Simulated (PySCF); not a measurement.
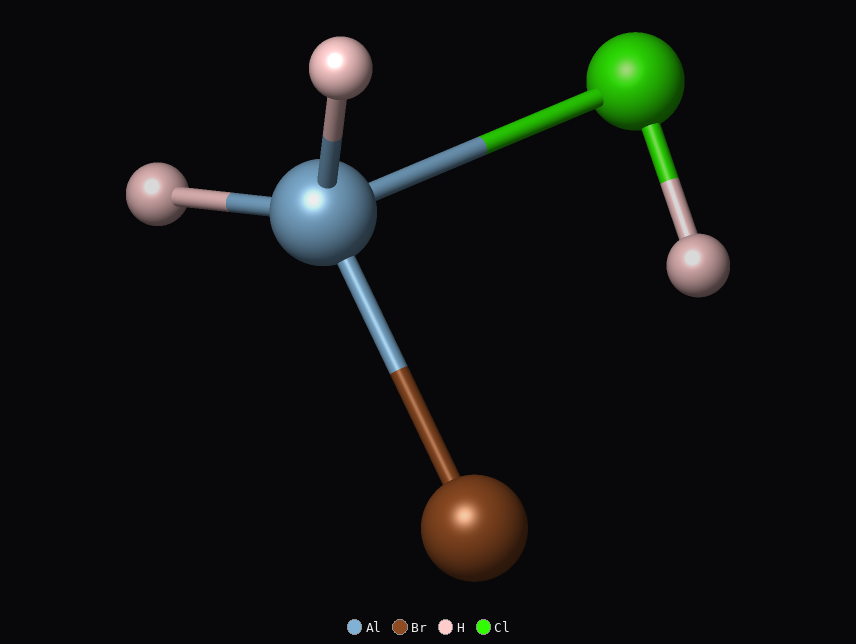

The computed structure is the end point of a PBE0-D4/def2-TZVP optimisation. No frequency run is at hand to confirm it as a minimum. Method: RHF-CCSD(T), frozen core/def2-TZVPP, density fitting (PySCF 2.14.0).

Computed properties:

The species is AlBrClH3.
- T1 diagnostic: 0.007

Timing: the CCSD(T)/def2-TZVPP run behind this (6 atoms in its input) took 78 s on 4 threads of AMD EPYC 9B45. The host was shared with other jobs, which can slow a run.
